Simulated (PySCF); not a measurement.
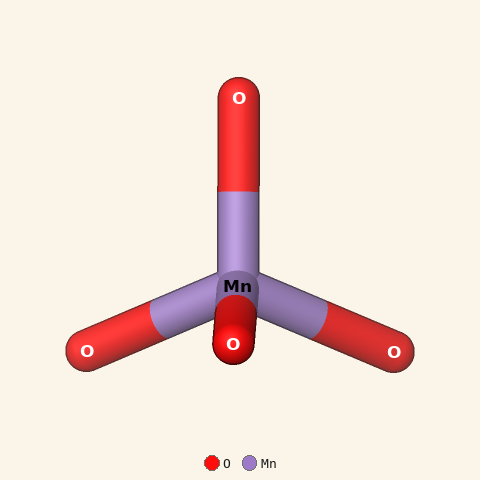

State: charge −1, singlet. The geometry was computed by an optimisation with GFN2-xTB. No frequency run is at hand to confirm it as a minimum. Level of theory: PBE0/def2-SVPD, gas phase (PySCF 2.14.0).

Q: What is the mean static polarisability?

A: 49.4 bohr³.

Q: Give the HOMO energy (Kohn–Sham orbital) at this level.

A: −3.09 eV.

The geometry is semi-empirical. Around Mn such bond lengths and angles can be off by a tenth of an ångström or more and by several degrees, and values that hang on the shape move with them.

Timing: the TDDFT PBE0/def2-SVPD run behind this (5 atoms in its input) took 9.7 s on one thread (processor not recorded).
